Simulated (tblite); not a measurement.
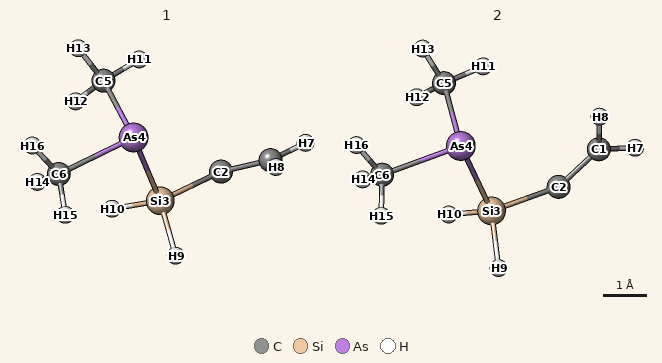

Two geometries of C$_{4}$H$_{10}$AsSi (multiplicity 2), drawn at one scale. One is the start of a relaxation, the other its converged end. Style: ball-and-stick. Shown at a tilt.

The calculation used tblite, GFN2-xTB geometry optimisation, gas phase. 

**Which of the two is the end point?**

Structure 2 is the relaxed one. The largest move after the best rigid fit is that of H8, 1.28 Å. By element the largest moves are H 1.28 Å, C 0.51 Å, Si 0.26 Å, As 0.25 Å. Some distances before and after: Si3–As4 2.321 → 2.376 Å, C1–C2 1.347 → 1.299 Å, C5–H12 1.116 → 1.090 Å, C5–H11 1.106 → 1.089 Å. Among the angles between lasting bonds that change: C1–C2–Si3 120.6° → 142.9°, H7–C1–H8 119.4° → 113.8°, C2–C1–H7 118.9° → 122.3°. Among other motions, groups turn about C2–Si3 by about 50°. After 152 geometry steps the energy has fallen by 34.7 kJ/mol. Cost: 1 s on 1 thread of Intel(R) Xeon(R) Platinum 8488C, with other jobs on the host.
